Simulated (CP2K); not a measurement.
# HOF (hypofluorous acid): revPBE-D3(BJ)/TZV2P-MOLOPT-PBE-GTH (core potential)

What is the energy change on altering one bond length of HOF (hypofluorous acid) at revPBE-D3(BJ)/TZV2P-MOLOPT-PBE-GTH (core potential)? 

The results are computed with CP2K 2026.2.

1 further run of the same task is left out (set aside as unsound or not needed).

## 1. The structure to begin with

HOF has 3 atoms, charge 0, and is taken as a singlet. As SMILES, `OF`. Geometry: relaxed at PBE0-D4/def2-TZVP.

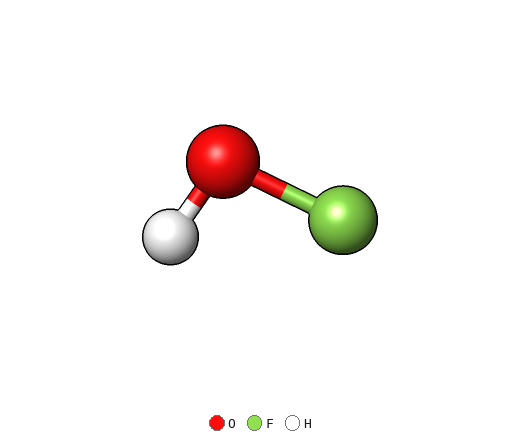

Viewed from a chosen angle; oxygen red, fluorine green, hydrogen white.

## 2. A single-point energy at revPBE-D3(BJ)/TZV2P-MOLOPT-PBE-GTH (core potential)

molecule.inp reads:

```
&GLOBAL
  PROJECT molecule
  RUN_TYPE ENERGY
  PRINT_LEVEL MEDIUM
&END GLOBAL
&FORCE_EVAL
  METHOD QS
  &DFT
    BASIS_SET_FILE_NAME BASIS_MOLOPT_UZH
    POTENTIAL_FILE_NAME POTENTIAL_UZH
    &QS
      METHOD GPW
      EPS_DEFAULT 1.0E-10
    &END QS
    &MGRID
      CUTOFF 400
      REL_CUTOFF 50
      NGRIDS 4
    &END MGRID
    &POISSON
      PERIODIC NONE
      POISSON_SOLVER MULTIPOLE
    &END POISSON
    &SCF
      SCF_GUESS ATOMIC
      EPS_SCF 1.0E-06
      MAX_SCF 80
      ADDED_MOS 3
      &DIAGONALIZATION
        ALGORITHM STANDARD
      &END DIAGONALIZATION
      &MIXING
        METHOD DIRECT_P_MIXING
        ALPHA 0.4
      &END MIXING
    &END SCF
    &XC
      &XC_FUNCTIONAL
        &PBE
          PARAMETRIZATION REVPBE
        &END PBE
      &END XC_FUNCTIONAL
      &VDW_POTENTIAL
        POTENTIAL_TYPE PAIR_POTENTIAL
        &PAIR_POTENTIAL
          TYPE DFTD3(BJ)
          PARAMETER_FILE_NAME dftd3.dat
          REFERENCE_FUNCTIONAL revPBE
          R_CUTOFF 15
        &END PAIR_POTENTIAL
      &END VDW_POTENTIAL
    &END XC
    &PRINT
      &MOMENTS
        PERIODIC F
        REFERENCE COM
        MAX_MOMENT 1
      &END MOMENTS
      &MO ON
        ENERGIES T
        OCCUPATION_NUMBERS T
        NDIGITS 6
        &EACH
          QS_SCF 0
        &END EACH
        ADD_LAST NUMERIC
      &END MO
      &HIRSHFELD OFF
      &END HIRSHFELD
    &END PRINT
  &END DFT
  &SUBSYS
    &CELL
      ABC 7.7 8.8 7.4
      PERIODIC NONE
    &END CELL
    &COORD
      O      0.430590    -0.210340     0.216330
      F     -0.221910     1.014620    -0.010980
      H     -0.208690    -0.804280    -0.205350
    &END COORD
    &TOPOLOGY
      &CENTER_COORDINATES
      &END CENTER_COORDINATES
    &END TOPOLOGY
    &KIND O
      BASIS_SET TZV2P-MOLOPT-PBE-GTH-q6
      POTENTIAL GTH-PBE-q6
    &END KIND
    &KIND F
      BASIS_SET TZV2P-MOLOPT-PBE-GTH-q7
      POTENTIAL GTH-PBE-q7
    &END KIND
    &KIND H
      BASIS_SET TZV2P-MOLOPT-PBE-GTH-q1
      POTENTIAL GTH-PBE-q1
    &END KIND
  &END SUBSYS
&END FORCE_EVAL
```

The run is started by

```console
$ OMP_NUM_THREADS=1 cp2k.psmp molecule.inp > molecule.out
```

Log:

```text
CP2K| version string:                                       CP2K version 2026.2
[...]
 GLOBAL| Method name                                                        CP2K
[...]
 GLOBAL| Run type                                                         ENERGY
[...]
 DFT| Spin restricted Kohn-Sham (RKS) calculation                            RKS
 DFT| Multiplicity                                                             1
[...]
 DFT| Charge                                                                   0
[...]
 FUNCTIONAL| PBE:
[...]
 QS| Method:                                                                 GPW
[...]
 QS| Density cutoff [a.u.]:                                                200.0
[...]
 QS| Relative density cutoff [a.u.]:                                        25.0
[...]
                             - Atoms:                                          3
[...]
                             - Spherical basis functions:                     72
[...]
 Number of electrons:                                                         14
[...]
     1 P_Mix/Diag. 0.40E+00    0.4     0.62773267       -40.7864228407 -4.08E+01
[...]
    13 DIIS/Diag.  0.11E-05    0.4     0.00000085       -40.7866435307 -2.21E-12
  *** SCF run converged in    13 steps ***
[...]
  Overlap energy of the core charge distribution:               0.00000002285376
  Self energy of the core charge distribution:               -107.30124978911354
  Core Hamiltonian energy:                                     30.29561907511126
  Hartree energy:                                              44.69831548251586
  Exchange-correlation energy:                                 -8.47806536711646
  Dispersion energy:                                           -0.00126295498366
  Total energy:                                               -40.78664353073279
[...]
                     Mulliken Population Analysis
 #  Atom  Element  Kind  Atomic population                           Net charge
       1     O        1          5.997369                              0.002631
       2     F        2          7.145875                             -0.145875
       3     H        3          0.856757                              0.143243
 # Total charge                             14.000000                  0.000000
[...]
  Dipole moment [Debye]
    X= -0.8405068E+00 Y= -0.1484826E+01 Z= -0.6347236E+00  Total=      1.8204487
 ENERGY| Total FORCE_EVAL ( QS ) energy [hartree]            -40.786643530732789
[...]
```

It took 6.6 s on 1 thread of Arm Neoverse V2, shared host; peak memory 0.47 GiB.

## 3. The distorted shape at the same level

molecule.inp reads:

```
&GLOBAL
 PROJECT_NAME molecule
 RUN_TYPE ENERGY
 PRINT_LEVEL MEDIUM
&END GLOBAL

&FORCE_EVAL
 METHOD Quickstep
 &DFT
  BASIS_SET_FILE_NAME BASIS_MOLOPT_UZH
  POTENTIAL_FILE_NAME POTENTIAL_UZH
  &QS
   METHOD GPW
   EPS_DEFAULT 1.0E-10
  &END QS
  &MGRID
   CUTOFF 400
   REL_CUTOFF 50
   NGRIDS 4
  &END MGRID
  &POISSON
   PERIODIC NONE
   POISSON_SOLVER MULTIPOLE
  &END POISSON
  &SCF
   SCF_GUESS ATOMIC
   EPS_SCF 1.0E-06
   MAX_SCF 80
   ADDED_MOS 3
   &DIAGONALIZATION
    ALGORITHM STANDARD
   &END DIAGONALIZATION
   &MIXING
    METHOD DIRECT_P_MIXING
    ALPHA 0.4
   &END MIXING
  &END SCF
  &XC
   &XC_FUNCTIONAL
    &PBE
     PARAMETRIZATION REVPBE
    &END PBE
   &END XC_FUNCTIONAL
   &VDW_POTENTIAL
    POTENTIAL_TYPE PAIR_POTENTIAL
    &PAIR_POTENTIAL
     TYPE DFTD3(BJ)
     PARAMETER_FILE_NAME dftd3.dat
     REFERENCE_FUNCTIONAL revPBE
     R_CUTOFF 15
    &END PAIR_POTENTIAL
   &END VDW_POTENTIAL
  &END XC
  &PRINT
   &MOMENTS
    PERIODIC F
    REFERENCE COM
    MAX_MOMENT 1
   &END MOMENTS
   &MO ON
    ENERGIES T
    OCCUPATION_NUMBERS T
    NDIGITS 6
    &EACH
     QS_SCF 0
    &END EACH
    ADD_LAST NUMERIC
   &END MO
   &HIRSHFELD OFF
   &END HIRSHFELD
  &END PRINT
 &END DFT
 &SUBSYS
  &CELL
   ABC 7.7 8.9 7.5
   PERIODIC NONE
  &END CELL
  &COORD
   O      0.526465    -0.121265     0.279571
   F     -0.126035     1.103695     0.052261
   H     -0.208690    -0.804280    -0.205350
  &END COORD
  &TOPOLOGY
   &CENTER_COORDINATES
   &END CENTER_COORDINATES
  &END TOPOLOGY
  &KIND O
   BASIS_SET TZV2P-MOLOPT-PBE-GTH-q6
   POTENTIAL GTH-PBE-q6
  &END KIND
  &KIND F
   BASIS_SET TZV2P-MOLOPT-PBE-GTH-q7
   POTENTIAL GTH-PBE-q7
  &END KIND
  &KIND H
   BASIS_SET TZV2P-MOLOPT-PBE-GTH-q1
   POTENTIAL GTH-PBE-q1
  &END KIND
 &END SUBSYS
&END FORCE_EVAL
```

The run is started by

```console
$ OMP_NUM_THREADS=1 cp2k.psmp -i molecule.inp -o molecule.out
```

Log:

```text
CP2K| version string:                                       CP2K version 2026.2
[...]
 GLOBAL| Method name                                                        CP2K
[...]
 GLOBAL| Run type                                                         ENERGY
[...]
 DFT| Spin restricted Kohn-Sham (RKS) calculation                            RKS
 DFT| Multiplicity                                                             1
[...]
 DFT| Charge                                                                   0
[...]
 FUNCTIONAL| PBE:
[...]
 QS| Method:                                                                 GPW
[...]
 QS| Density cutoff [a.u.]:                                                200.0
[...]
 QS| Relative density cutoff [a.u.]:                                        25.0
[...]
                             - Atoms:                                          3
[...]
                             - Spherical basis functions:                     72
[...]
 Number of electrons:                                                         14
[...]
     1 P_Mix/Diag. 0.40E+00    0.4     0.61549709       -40.7574766621 -4.08E+01
[...]
    12 DIIS/Diag.  0.23E-05    0.5     0.00000092       -40.7758688511 -1.07E-12
  *** SCF run converged in    12 steps ***
[...]
  Overlap energy of the core charge distribution:               0.00000000007797
  Self energy of the core charge distribution:               -107.30124978911354
  Core Hamiltonian energy:                                     30.11148052446047
  Hartree energy:                                              44.83600307976813
  Exchange-correlation energy:                                 -8.42083577257090
  Dispersion energy:                                           -0.00126689376083
  Total energy:                                               -40.77586885113870
[...]
                     Mulliken Population Analysis
 #  Atom  Element  Kind  Atomic population                           Net charge
       1     O        1          6.092327                             -0.092327
       2     F        2          7.138788                             -0.138788
       3     H        3          0.768884                              0.231116
 # Total charge                             14.000000                  0.000000
[...]
  Dipole moment [Debye]
    X= -0.8873225E+00 Y= -0.1553699E+01 Z= -0.6677216E+00  Total=      1.9097575
 ENERGY| Total FORCE_EVAL ( QS ) energy [hartree]            -40.775868851138696
[...]
```

Run time: 6.3 s. Hardware: 1 thread of Arm Neoverse V2, shared host; peak memory 0.49 GiB.

## 4. Results

Level: revPBE-D3(BJ)/TZV2P-MOLOPT-PBE-GTH (core potential).

| quantity | value |
| --- | --- |
| first shape: total energy | -40.78664 Eh |
| first shape: dipole moment | 1.82 D |
| first shape: HOMO energy | -7.12 eV |
| first shape: LUMO energy | -2.66 eV |
| first shape: HOMO–LUMO gap | 4.46 eV |
| first shape: dispersion energy | -3.32 kJ/mol |
| distorted shape: total energy | -40.77587 Eh |
| distorted shape: dipole moment | 1.91 D |
| distorted shape: HOMO energy | -6.98 eV |
| distorted shape: LUMO energy | -2.57 eV |
| distorted shape: HOMO–LUMO gap | 4.41 eV |
| distorted shape: dispersion energy | -3.33 kJ/mol |
| energy change with the O1–H3 bond stretched from 0.969 to 1.115 Å | 0.293 eV |

In words: With the O1–H3 bond stretched from 0.969 to 1.115 Å the energy rises by 0.29 eV (6.8 kcal/mol). The first shape isn't relaxed at this level, so the change isn't measured from a minimum.
